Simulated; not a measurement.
# CH3AsS: active-space calculation

Aim: an active-space calculation, for CH3AsS, run from a script.

All numbers are computed with the Python package of the program. Level of theory: CASSCF/def2-SVP.

## (1) The system

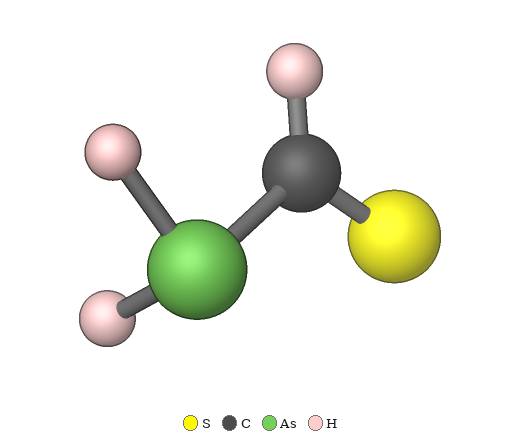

The starting structure, viewed from a chosen angle; sulfur yellow, carbon dark grey, arsenic green, hydrogen pink.

No structure file is read: the coordinates are typed or built in the script.

## (2) The code

Contents of cas_ch3ass.py:

```python
'''Active-space calculation on CH3AsS.'''

import dft as az

system = (
    az.Crystal.molecule()
    .atom('S', [-0.5524, -1.6723, 1.1291])
    .atom('C', [-0.1429, -0.8486, 0.0075])
    .atom('As', [0.7799, 0.821, 0.3085])
    .atom('H', [-0.2404, -1.1776, -1.0091])
    .atom('H', [0.7013, 1.2307, -1.1978])
    .atom('H', [-0.5035, 1.5828, 0.7156])
)

setup = system.calculation()
setup = setup.basis(gaussian='def2-SVP')
setup = setup.correlation(active_electrons=6, active_orbitals=6)
for method in [None]:
    rep = (setup if method is None else setup.correlation(method)).run(threads=1).report
    space = rep['configurations']
    state = space['states'][0]
    print(method or 'casscf', f'total {rep["free_energy_ev"] / 27.211386246:.6f} Ha, active-space state {state["energy"]["hartree"]:.6f} Ha, mean field {rep["reference_energy_ev"] / 27.211386246:.6f} Ha')
    print('  determinants', state['n_determinants'], ' natural occupations', [round(n, 3) for n in space['natural_occupations']])
print('effectively unpaired electrons, sum of min(n, 2 - n):', round(sum(min(n, 2 - n) for n in space['natural_occupations']), 3))
```

## (3) What the engine is handed

The package turns the script's settings into the engine's input:

```yaml
crystal:
  periodic: [false, false, false]
  atoms:
    - { symbol: S, position_ang: [-0.5524, -1.6723, 1.1291] }
    - { symbol: C, position_ang: [-0.1429, -0.8486, 0.0075] }
    - { symbol: As, position_ang: [0.7799, 0.821, 0.3085] }
    - { symbol: H, position_ang: [-0.2404, -1.1776, -1.0091] }
    - { symbol: H, position_ang: [0.7013, 1.2307, -1.1978] }
    - { symbol: H, position_ang: [-0.5035, 1.5828, 0.7156] }
basis:
  gaussian:
    orbitals: def2-SVP
correlation:
  active_space:
    window:
      electrons: 6
      orbitals: 6
```

## (4) Running it

Run with:

```console
> python cas_ch3ass.py
```

The log of the run:

```text
casscf total -2670.898372 Ha, active-space state -2670.898372 Ha, mean field -2670.830455 Ha
  determinants 400  natural occupations [1.983, 1.975, 1.946, 0.055, 0.025, 0.017]
effectively unpaired electrons, sum of min(n, 2 - n): 0.194
```

Wall time 8.3 s (1 thread of Arm Neoverse V1, shared host); peak memory 0.23 GiB.

## (5) What the engine kept of the run

The report of the run holds:

```
             item         value
SCF cycles in all            11
         orbitals            79
total energy (eV)  -72678.84724
```

## (6) Summary of results

| quantity | value |
| --- | --- |
| total energy | -72678.8472 eV |
| natural occupations | 1.983, 1.975, 1.946, 0.055, 0.025, 0.017 |

In words: The natural occupations stay near whole numbers, so one determinant describes the state well. Total energies depend on the basis set; only differences at equal settings carry meaning. The geometry is a force-field or estimated start, not a minimum of this method, and the basis set is short of its limit. The active space starts as a window about the frontier orbitals and is then optimised, not chosen by chemistry.
